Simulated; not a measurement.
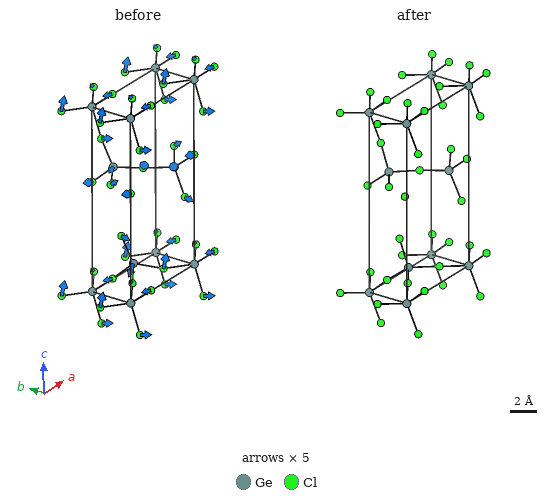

The structure of solid GeCl2 (a generated structure, set up in P1) (coarse preliminary run) before (left) and after (right) a relaxation, at one scale. The blue arrows give the displacements (the part carried along by the change of the cell is left out), magnified 5 times.

The picture is a ball-and-stick view of the cell of the calculation, reduced to other axes, seen slightly off an axis. Lengths and directions refer to the drawn axes.

Theory: DFT PBE, scalar-relativistic, plane waves, PAW.

Input
```yaml
crystal:
  lattice:
    - [0.0352928164, 5.8887720371, 5.8712966201]
    - [6.0709211978, 5.9407959397, -0.0167310863]
    - [-6.0247100127, 11.8521117806, -5.9811571429]
  atoms:
    - { symbol: Ge, position: [0.3599239224, 0.371701172, 0.8635765429] }
    - { symbol: Ge, position: [0.860372792, 0.8790579938, 0.372048553] }
    - { symbol: Ge, position: [-0.0068576554, 0.0023637886, 0.9996683008] }
    - { symbol: Ge, position: [0.5192250869, 0.4922649302, 0.5014267117] }
    - { symbol: Cl, position: [0.1898794979, 0.1809737656, 0.9554955531] }
    - { symbol: Cl, position: [0.6877678862, 0.6920503557, 0.4417935028] }
    - { symbol: Cl, position: [0.1732887163, 0.6914115782, 0.9382774217] }
    - { symbol: Cl, position: [0.6887214764, 0.1920019797, 0.442712963] }
    - { symbol: Cl, position: [0.4512673327, 0.4319548881, 0.6869800509] }
    - { symbol: Cl, position: [0.9426092856, 0.9442056302, 0.1918319864] }
    - { symbol: Cl, position: [0.6848382107, 0.1789876305, 0.9315838431] }
    - { symbol: Cl, position: [0.1989634483, 0.6930262873, 0.4246045705] }
basis:
  ecutwfc: 420
kpoints:
  mp_grid: { grid: [3, 3, 3] }
hamiltonian:
  xc: pbe
scf:
  occupations: { method: gaussian, width: 0.1 }
  lower_state_search: "off"
output:
  forces: true
  stress: true
  eigenvalues: true
relax:
  adjacent_minimum: "off"
  f_tol: 0.025
  max_steps: 60
  cell: { stress_tol: 0.25 }
```

Launched with:
```bash
dft run input.yaml --threads 1 --pin off --max-ram 2048MiB --backend cpu --events-out ev --progress --plain --runs-dir out
```

> Describe what moved and what it gained.

The run was cut off at its time limit before the relaxation converged, so the last structure is only a point on the way. The energy falls by 42.9 meV per atom in 2 geometry steps. The largest force component goes from 0.77 to 0.23 eV/Å. The pressure goes from −0.80 to 0.06 GPa. The atom that moves furthest relative to the cell is Cl5 (0.28 Å along [0 −1 2]). By element the largest moves are Cl 0.28 Å, Ge 0.24 Å. The drawn cell changes as follows: a 8.316 → 8.100 Å (−2.6 %), b 8.432 → 8.191 Å (−2.9 %), c 14.579 → 14.218 Å (−2.5 %), α 89.8° → 90.0°, β 73.5° → 73.6°, γ 60.9° → 61.1°; the volume changes by −7.6 %. Near-neighbour distances that change, for instance: Ge2–Cl12 2.674 → 2.444 Å, Ge1–Cl11 2.683 → 2.453 Å, Ge4–Cl12 2.719 → 2.546 Å, Ge3–Cl7 2.573 → 2.416 Å. Among the angles between lasting bonds that change: Cl5–Ge1–Cl9 126.1° → 108.2°, Cl6–Ge2–Cl10 117.9° → 105.6°, Cl6–Ge4–Cl8 115.1° → 103.4°. The space group stays P1 (No. 1). Cost: 6.6 min on 1 thread of Arm Neoverse V1 (shared host), peak memory 1.1 GiB.
